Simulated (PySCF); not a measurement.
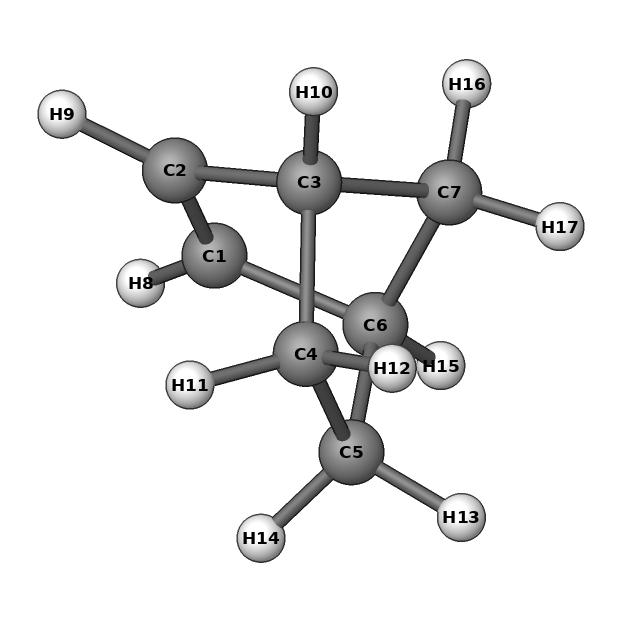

The questions are on isotropic NMR shieldings of the H atoms. The computed structure is the end point of a PBE0-D3(BJ)/def2-SVP optimisation. No frequency run is at hand to confirm it as a minimum. Method: GIAO PBE0/pcSseg-1 NMR shielding, non-relativistic, gas phase (PySCF 2.14.0).

Give the isotropic NMR shieldings of the H atoms atom by atom.

| atom | σ (ppm) |
| --- | --- |
| H8 | 24.99 |
| H9 | 25.00 |
| H10 | 28.63 |
| H11 | 30.36 |
| H12 | 29.66 |
| H13 | 29.66 |
| H14 | 30.35 |
| H15 | 28.63 |
| H16 | 29.99 |
| H17 | 30.31 |

Run time: the PBE0/pcSseg-1 NMR shielding run behind this (17 atoms in its input) needed 19 s (wall time) on one thread (processor not recorded).
